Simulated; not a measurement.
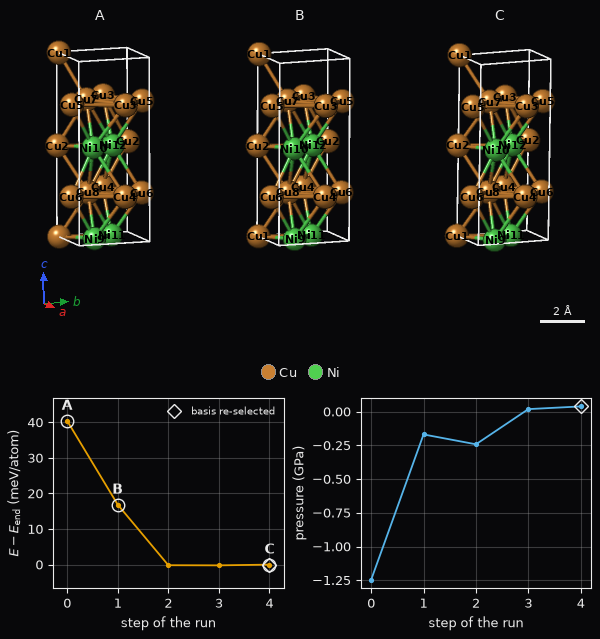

Frames of a relaxation of a crystal of Cu₂Ni (a generated structure, set up in P1) (coarse preliminary run), marked on the history of the run. A ball-and-stick model of the cell of the calculation, reduced to other axes, seen slightly off an axis. Lengths and directions refer to the drawn axes.

Theory: DFT PBE, scalar-relativistic, plane waves, PAW. Settings: plane-wave cutoff 420 eV; k-point mesh 6 × 6 × 4; occupations gaussian; smearing width 0.2 eV; no spin polarisation; cell and atoms relaxed; force threshold 0.025 eV/Å; at most 60 steps.

What happens along the run?

Answer. After 3 accepted moves (4 points after the start) the energy has fallen by 40.4 meV per atom. The largest force component goes from 1 to 0.00062 eV/Å. Pressure: −1.25 GPa at the start and 0.04 GPa at the end. The SCF was repeated once at an unchanged geometry on a basis and grid sized afresh for the cell, which shifted the energy by 0.2 meV per atom at most. Ni9 moves most relative to the cell: 0.12 Å along [0 2 −3]. By element the largest moves are Ni 0.12 Å, Cu 0.11 Å. The drawn cell changes as follows: a 4.356 → 4.381 Å (+0.6 %), b 4.365 → 4.382 Å (+0.4 %), c 8.490 → 8.335 Å (−1.8 %), α 91.4° → 90.0°, β 90.5° → 90.0°, γ 118.7° → 120.0°; the volume changes by −2.1 %. Near-neighbour distances that change, for instance: Ni10–Ni12 2.737 → 2.530 Å, Cu3–Ni9 2.744 → 2.539 Å, Cu1–Cu4 2.741 → 2.555 Å, Cu4–Ni10 2.717 → 2.539 Å. The space group (tolerance 0.01 Å) goes from P1 (No. 1) to P-62m (No. 189). The run took 4.7 min on 4 threads of Intel(R) Xeon(R) Processor @ 2.70GHz (shared host), peak memory 1.5 GiB. Energy changes below include the shifts from bases selected anew. From step 0 to 1: Ni9 moves most (0.05 Å), volume −1.4 %, energy −23.6 meV per atom. From step 1 to 4: Ni10 moves most (0.08 Å), volume −0.7 %, energy −16.9 meV per atom.
